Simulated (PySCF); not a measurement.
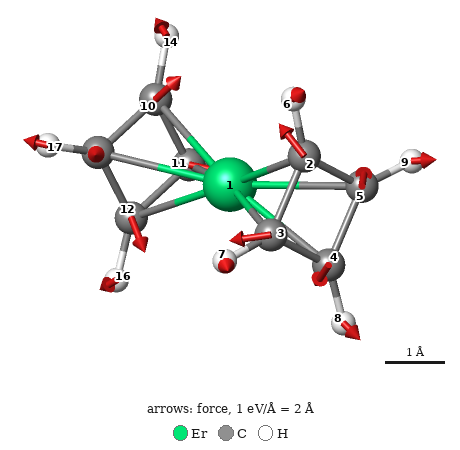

Starting geometry of C8H8Er (charge −1) with the computed forces as red arrows. A ball-and-stick model, seen from a free direction.

All numbers below come from RKS r2SCAN, Er lcecp-1-SVP with ECP57, C def2-SVP, H def2-SVP; non-relativistic Hamiltonian with scalar-relativistic core potentials; density fitting in PySCF 2.14.0. (symmetry kept (D4))

Is this structure relaxed? If not, where do the atoms go?

Answer. It isn't relaxed: the largest force vector, on C atoms, is 0.37 eV/Å. The final displacements follow the starting forces only in part (cosine between the two patterns 0.51). Over 7 geometry steps the energy falls by 9.67 kJ/mol. The largest force component goes from 0.26 to 0.0024 eV/Å. The largest moves after the best rigid fit, 0.11 Å, are those of H atoms. By element the largest moves are H 0.11 Å, C 0.01 Å. Er stays in place. Among the contacts that change: C–Er 2.542 → 2.534 Å, C–C 1.457 → 1.463 Å. Among the angles between lasting bonds that change: Er–C–H 116.5° → 122.9°. The run took 2.2 min on 4 threads of Intel(R) Xeon(R) Processor, on a shared host, peak memory 2.4 GiB.

Limits of the set-up: the basis has no diffuse functions, which an anion needs.
